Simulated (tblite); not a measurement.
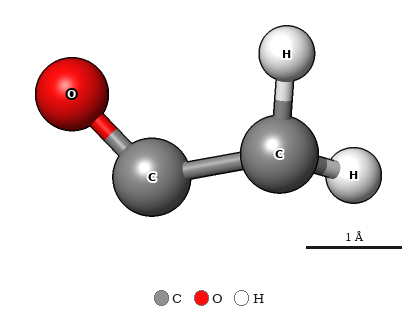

*The starting structure (ball-and-stick view, seen at a tilt).*

**Run report: C₂H₂O (charge +1), geometry relaxation**

System: C₂H₂O, charge +1, multiplicity 2.
Method: GFN2-xTB geometry optimisation, gas phase (tblite 0.8.0).

Input
```
{"job": {"kind": "relax", "xc": "GFN2-xTB", "basis": "xTB"}, "charge": 1, "multiplicity": 2}
C      0.410600     0.318400     0.381500
C      1.712200     0.031200    -0.280300
O      0.317000     1.009600     1.378300
H      2.526300     0.529100     0.279800
H      1.722700     0.365600    -1.291800
```

The first line tells a small driver script what to run in tblite; the rest is the geometry in Å.

Hardware: 1 CPU thread, shared host.

Run as:
```bash
OMP_NUM_THREADS=1 python <driver script> task.json out
```

The program's output
```
step      E/eV     max force
  0    -235.82187    9.543
  1    -236.20421   18.718
  2    -237.24830    7.724
  3    -237.57407    3.556
  4    -237.86301    2.264
  5    -238.18277    2.224
  6    -238.29040    0.947
  7    -238.38425    1.189
  8    -238.47580    1.180
  9    -238.52764    0.750
 10    -238.53723    1.246
 11    -238.54900    0.280
 12    -238.55266    0.326
 13    -238.56959    1.035
 14    -238.57812    0.885
 15    -238.58469    0.188
 16    -238.58517    0.132
 17    -238.58562    0.081
 18    -238.58595    0.070
 19    -238.58605    0.029
 20    -238.58607    0.005
```

Trajectory as extended XYZ (Å, eV, eV/Å), 21 frames, from step=0 to step=20
```
5
Properties=species:S:1:pos:R:3:forces:R:3 step=0 energy=-235.82187
C     0.4106    0.3184    0.3815    5.8200   4.4190   6.1370
C     1.7122    0.0312   -0.2803   -3.8670   1.7170   0.7120
O     0.3170    1.0096    1.3783   -2.0860  -4.4460  -5.7970
H     2.5263    0.5291    0.2798    0.0230  -0.9410   0.2540
H     1.7227    0.3656   -1.2918    0.1100  -0.7490  -1.3050
5
Properties=species:S:1:pos:R:3:forces:R:3 step=1 energy=-236.20421
C     0.4938    0.3815    0.4692    8.1290  -8.8920 -13.4800
C     1.6569    0.0558   -0.2701   -0.8260   1.4350  -0.5630
O     0.2872    0.9461    1.2955   -6.7530   9.4280  14.6920
H     2.5266    0.5156    0.2835   -0.4070  -1.1110  -0.1880
H     1.7243    0.3549   -1.3104   -0.1430  -0.8600  -0.4610
5
Properties=species:S:1:pos:R:3:forces:R:3 step=2 energy=-237.24830
C     0.6069    0.3628    0.4354   -3.2460   3.3460   6.1590
C     1.6135    0.0825   -0.2671    4.7400   0.3890  -3.7800
O     0.2200    0.9682    1.3410   -1.1820  -1.7210  -1.7410
H     2.5240    0.4988    0.2846   -0.1990  -1.0940  -0.4090
H     1.7243    0.3416   -1.3263   -0.1130  -0.9200  -0.2300
5
Properties=species:S:1:pos:R:3:forces:R:3 step=3 energy=-237.57407
C     0.5851    0.3747    0.4660    1.2100   2.1310   2.5770
C     1.6677    0.0887   -0.3112   -0.7450   1.1090   1.2360
O     0.1924    0.9757    1.3621   -0.7700  -1.9070  -1.9650
H     2.5208    0.4847    0.2794    0.3170  -0.8110  -0.1960
H     1.7226    0.3300   -1.3288   -0.0120  -0.5220  -1.6520
5
Properties=species:S:1:pos:R:3:forces:R:3 step=4 energy=-237.86301
C     0.6273    0.4008    0.5011    0.5530   1.5620   1.5430
C     1.6711    0.1154   -0.3149   -0.7240   0.9850   0.7210
O     0.1461    0.9634    1.3647   -0.5200  -1.3930  -1.2180
H     2.5227    0.4614    0.2744    0.7830  -0.5810  -0.0750
H     1.7216    0.3129   -1.3577   -0.0920  -0.5730  -0.9710
5
Properties=species:S:1:pos:R:3:forces:R:3 step=5 energy=-238.18277
C     0.7065    0.4630    0.5693   -1.4180   1.3890   1.0020
C     1.6689    0.1831   -0.3268   -0.2160   0.8200   0.3940
O     0.0466    0.9317    1.3738    0.8400  -1.3360  -1.3530
H     2.5508    0.4093    0.2659    1.0310  -0.4130  -0.2430
H     1.7159    0.2668   -1.4147   -0.2360  -0.4610   0.2000
5
Properties=species:S:1:pos:R:3:forces:R:3 step=6 energy=-238.29040
C     0.7163    0.4966    0.5912   -0.6160   0.5710  -0.4220
C     1.6643    0.2225   -0.3212    0.2210   0.6340   0.0240
O     0.0205    0.9098    1.3729   -0.0370  -0.5010  -0.0390
H     2.5781    0.3827    0.2579    0.7340  -0.3820  -0.4010
H     1.7096    0.2422   -1.4332   -0.3020  -0.3220   0.8380
5
Properties=species:S:1:pos:R:3:forces:R:3 step=7 energy=-238.38425
C     0.7280    0.5447    0.6067   -0.6670   0.3200  -0.6710
C     1.6660    0.2791   -0.3167    0.6590   0.3030  -0.0010
O    -0.0209    0.8778    1.3759    0.0440  -0.2720   0.0880
H     2.6188    0.3437    0.2400    0.2910  -0.2800  -0.5570
H     1.6967    0.2085   -1.4384   -0.3270  -0.0700   1.1410
5
Properties=species:S:1:pos:R:3:forces:R:3 step=8 energy=-238.47580
C     0.7163    0.5950    0.6001    0.2680  -0.1170  -1.0910
C     1.6778    0.3370   -0.3020    0.7850  -0.1050  -0.1830
O    -0.0472    0.8399    1.3761   -0.6270   0.1320   0.6450
H     2.6646    0.3036    0.2102   -0.1370  -0.0830  -0.5020
H     1.6772    0.1782   -1.4168   -0.2880   0.1730   1.1310
5
Properties=species:S:1:pos:R:3:forces:R:3 step=9 energy=-238.52764
C     0.7096    0.6301    0.5837   -0.2610  -0.0910   0.0110
C     1.6960    0.3708   -0.2929    0.4490  -0.2250  -0.0090
O    -0.0688    0.8116    1.3772    0.2090   0.0270  -0.3600
H     2.6921    0.2782    0.1831   -0.1740   0.0530  -0.3190
H     1.6599    0.1631   -1.3836   -0.2240   0.2360   0.6760
5
Properties=species:S:1:pos:R:3:forces:R:3 step=10 energy=-238.53723
C     0.6883    0.6271    0.5576    1.0780  -0.3200  -0.5370
C     1.7089    0.3648   -0.2835   -0.2520   0.0040   0.2610
O    -0.0526    0.8081    1.3702   -0.9110   0.2580   0.5010
H     2.6942    0.2814    0.1684    0.2540   0.0200   0.0160
H     1.6500    0.1724   -1.3452   -0.1700   0.0380  -0.2400
5
Properties=species:S:1:pos:R:3:forces:R:3 step=11 energy=-238.54900
C     0.7000    0.6294    0.5658    0.0850  -0.1270   0.1850
C     1.7071    0.3679   -0.2847    0.0250  -0.0800   0.1330
O    -0.0641    0.8078    1.3704   -0.0850   0.0830  -0.2530
H     2.6967    0.2789    0.1695    0.1490   0.0300  -0.0750
H     1.6491    0.1699   -1.3535   -0.1750   0.0940   0.0100
5
Properties=species:S:1:pos:R:3:forces:R:3 step=12 energy=-238.55266
C     0.7035    0.6271    0.5690   -0.0830  -0.0770   0.2700
C     1.7078    0.3669   -0.2830    0.0890  -0.0990   0.0800
O    -0.0678    0.8097    1.3671    0.0230   0.0500  -0.3210
H     2.6995    0.2790    0.1680    0.1380   0.0280  -0.0880
H     1.6457    0.1712   -1.3537   -0.1670   0.0990   0.0590
5
Properties=species:S:1:pos:R:3:forces:R:3 step=13 energy=-238.56959
C     0.7205    0.6128    0.5856   -0.7930   0.1880   0.6380
C     1.7191    0.3614   -0.2673    0.2750  -0.1680  -0.1270
O    -0.0933    0.8208    1.3415    0.5310  -0.1280  -0.5890
H     2.7263    0.2774    0.1507    0.0760   0.0190  -0.1040
H     1.6161    0.1815   -1.3429   -0.0890   0.0890   0.1820
5
Properties=species:S:1:pos:R:3:forces:R:3 step=14 energy=-238.57812
C     0.7238    0.6057    0.5917   -0.6750   0.2230   0.5270
C     1.7278    0.3580   -0.2567    0.2350  -0.1650  -0.1590
O    -0.1046    0.8261    1.3261    0.4560  -0.1440  -0.4550
H     2.7447    0.2759    0.1379    0.0200   0.0190  -0.0850
H     1.5971    0.1881   -1.3315   -0.0360   0.0680   0.1710
5
Properties=species:S:1:pos:R:3:forces:R:3 step=15 energy=-238.58469
C     0.7222    0.6007    0.5953   -0.0570   0.1230   0.1300
C     1.7387    0.3533   -0.2451    0.0440  -0.1070  -0.0630
O    -0.1138    0.8300    1.3101    0.0340  -0.0610  -0.0830
H     2.7655    0.2742    0.1219   -0.0390   0.0190  -0.0390
H     1.5761    0.1957   -1.3146    0.0170   0.0260   0.0540
5
Properties=species:S:1:pos:R:3:forces:R:3 step=16 energy=-238.58517
C     0.7230    0.6008    0.5967   -0.0010   0.1020   0.0830
C     1.7408    0.3513   -0.2435   -0.0150  -0.0720   0.0030
O    -0.1164    0.8305    1.3071    0.0290  -0.0560  -0.0670
H     2.7690    0.2739    0.1183   -0.0320   0.0140  -0.0260
H     1.5724    0.1973   -1.3111    0.0190   0.0130   0.0080
5
Properties=species:S:1:pos:R:3:forces:R:3 step=17 energy=-238.58562
C     0.7243    0.6027    0.5985    0.0510   0.0600   0.0180
C     1.7418    0.3486   -0.2422   -0.0500  -0.0300   0.0510
O    -0.1185    0.8304    1.3048    0.0050  -0.0370  -0.0300
H     2.7711    0.2737    0.1151   -0.0210   0.0070  -0.0140
H     1.5700    0.1984   -1.3087    0.0140   0.0010  -0.0250
5
Properties=species:S:1:pos:R:3:forces:R:3 step=18 energy=-238.58595
C     0.7262    0.6061    0.6003    0.0470   0.0170  -0.0150
C     1.7417    0.3464   -0.2411   -0.0450   0.0030   0.0540
O    -0.1201    0.8294    1.3035    0.0010  -0.0150  -0.0070
H     2.7719    0.2732    0.1124   -0.0090   0.0010  -0.0030
H     1.5691    0.1987   -1.3076    0.0060  -0.0050  -0.0280
5
Properties=species:S:1:pos:R:3:forces:R:3 step=19 energy=-238.58605
C     0.7271    0.6084    0.6008    0.0210  -0.0020  -0.0130
C     1.7409    0.3459   -0.2408   -0.0170   0.0080   0.0220
O    -0.1201    0.8285    1.3038   -0.0030  -0.0010   0.0020
H     2.7711    0.2729    0.1120   -0.0020  -0.0010   0.0000
H     1.5699    0.1982   -1.3082    0.0010  -0.0030  -0.0110
5
Properties=species:S:1:pos:R:3:forces:R:3 step=20 energy=-238.58607
C     0.7272    0.6088    0.6007    0.0020  -0.0020  -0.0010
C     1.7405    0.3463   -0.2409   -0.0020   0.0030   0.0030
O    -0.1199    0.8281    1.3042    0.0010   0.0000  -0.0010
H     2.7705    0.2728    0.1122   -0.0010  -0.0010   0.0000
H     1.5705    0.1978   -1.3087    0.0000  -0.0010  -0.0010
```

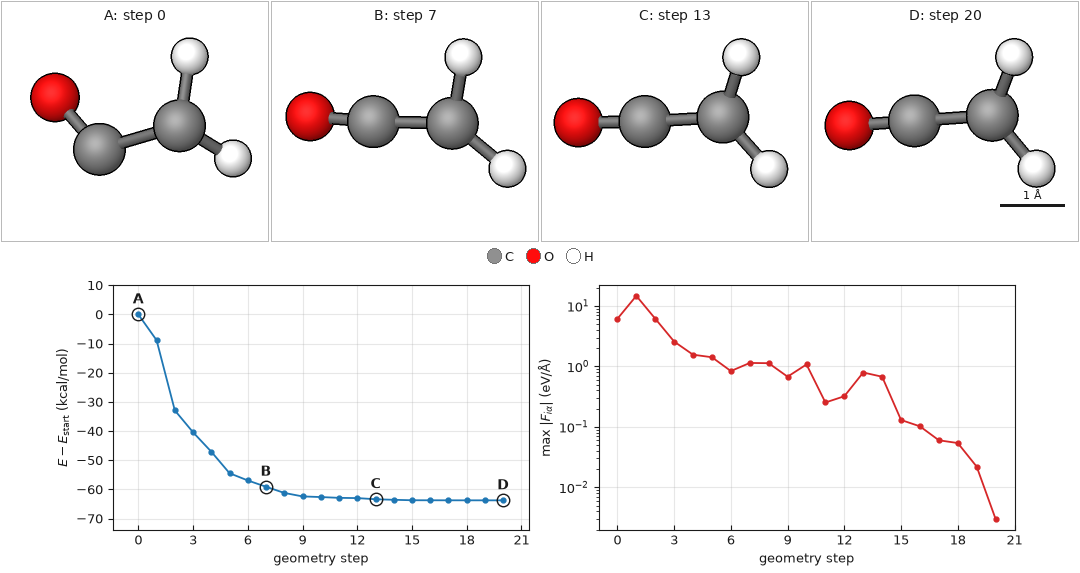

*Frames of the relaxation (ball-and-stick view, seen at an oblique angle) above the curves, on which the letters mark them (steps are counted from 0).*

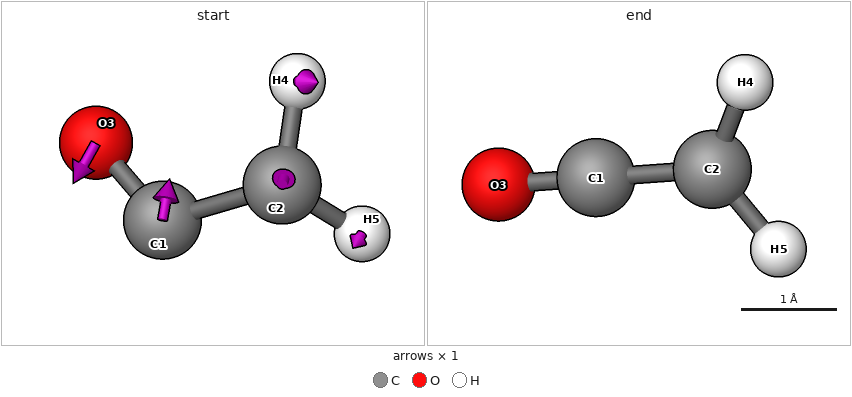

*Before (left) and after (right) the relaxation, at one scale (ball-and-stick view, seen at an oblique angle). The pink arrows give the displacements, at true length.*

The energy falls by 63.7 kcal/mol in 20 geometry steps. The largest force component goes from 6.1 to 0.003 eV/Å. O3 moves most after the best rigid fit: 0.51 Å. By element the largest moves are O 0.51 Å, C 0.47 Å, H 0.37 Å. Distances before and after: C1–C2 1.488 → 1.343 Å, C1–O3 1.217 → 1.123 Å, C2–H5 1.065 → 1.091 Å, C2–H4 1.107 → 1.091 Å. Among the angles that change: C2–C1–O3 122.8° → 180.0°, C1–C2–H4 109.4° → 121.5°, C1–C2–H5 111.7° → 121.5°. (Atoms are counted from 1 in the order of the input.)

Key numbers

| quantity | value |
| --- | --- |
| outcome | converged |
| total energy | −238.5861 eV |
| peak memory | 0.53 GiB |

Time and hardware: a run of the GFN2-xTB geometry optimisation behind this (5 atoms in its input) took 0.07 s on one thread of Arm Neoverse N1. The machine was shared with other jobs.
